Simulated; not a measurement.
# CFNSi (SMILES N#C[Si]F): what the fields show

```xyz
4

C    -1.3228   -1.0690   -1.4714
F    -1.5171   -0.9998    1.1602
N    -1.7609   -1.0125   -2.5391
Si   -0.3072   -1.2118    0.1336
```

Geometry: PBE0-D4/def2-TZVP.

These are results of isolated molecule in a Gaussian basis; Kohn-Sham density functional theory, functional PBE0, not measurements.

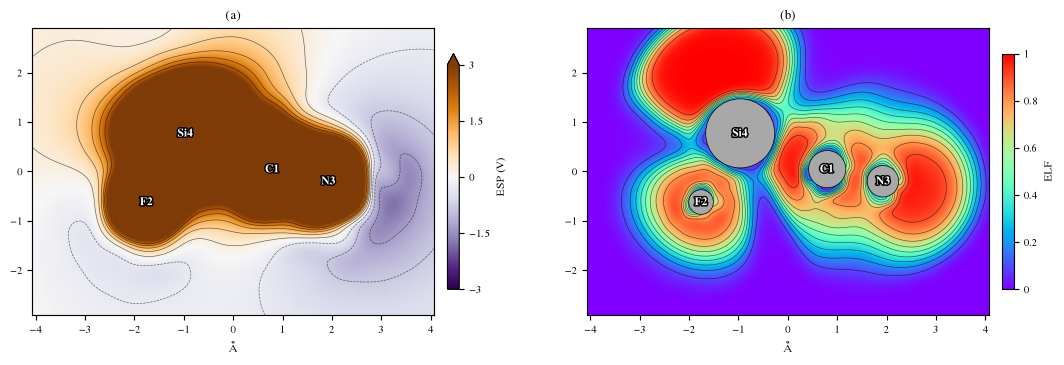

Figure 1. (a) electrostatic potential; (b) ELF on the molecular plane. Grey discs cover the atomic cores in the ELF map.

Question: Describe what can be read from this map.

Answer: Atoms in the plane: C, F, N and Si.
C–N (1.16 Å): the ELF peaks at about 0.90 between the atoms (a short, multiple covalent bond).
Si–F (1.60 Å): the ELF peaks at about 0.85 in the valence shell of F, 0.5 Å from its nucleus, and is about 0.50 at the midpoint.
C–Si (1.90 Å): the ELF peaks at about 0.95 between the atoms: a covalent bond.
The ELF also peaks beside F2, N3 and Si4, away from the bonds: lone-pair regions.
In this plane, outside the dense part of the molecule, the potential is most negative (−1.8 V) near N3.

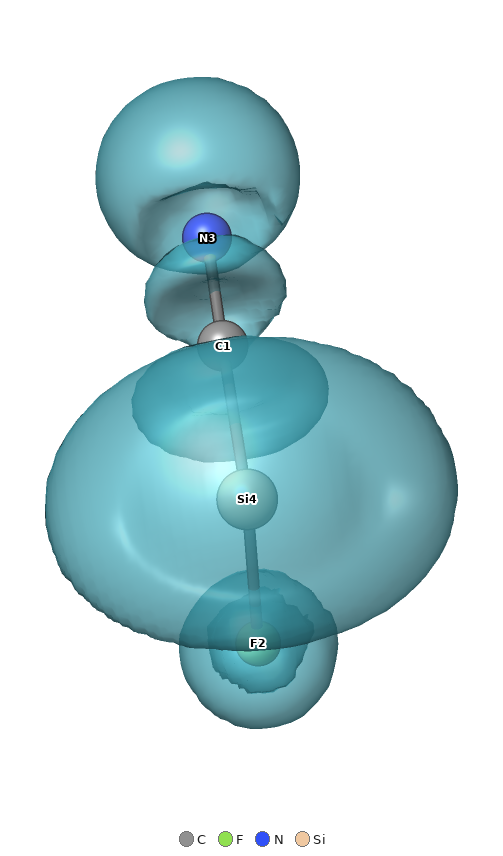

Figure 2. Isosurface of the ELF at 0.8 (cyan), seen at an oblique angle. Only the valence region is drawn (cores and ρ < 0.01 e/Å³ removed).

Question: Identify the bonds, lone pairs and shells in this picture.

Answer: At this value the surface marks out one region between bonded C–N atoms (shared pairs), one region between bonded C–Si atoms (shared pairs), one lobe on N, pointing away from the bonds (lone pairs), one lobe on Si, pointing away from the bonds (lone pairs) and one region wrapped around F (its lone pairs, merged into a ring or cap).

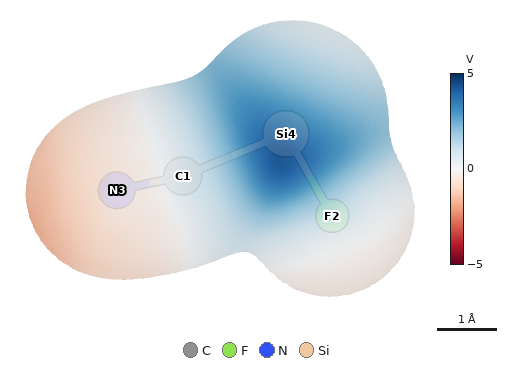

Figure 3. The molecular electrostatic potential painted on the density surface at 0.004 e/bohr³, seen across its widest extent; the colour scale runs from red (negative) to blue (positive).

Question: Describe the electrostatic potential map.

Answer: The most negative region (about −1.7 V) lies over N3, the most positive (about +4.2 V) over Si4. N3 is a likely acceptor of a hydrogen bond.

Cost: the run behind this (4 atoms in its input) took 2.2 s of wall time on 2 threads of Arm Neoverse V2. Command: `dft run input.yaml --threads 2 --pin off --max-ram 4350MiB --events-out events.jsonl --progress --plain --runs-dir runs`. The host was shared, and the program was a development build.
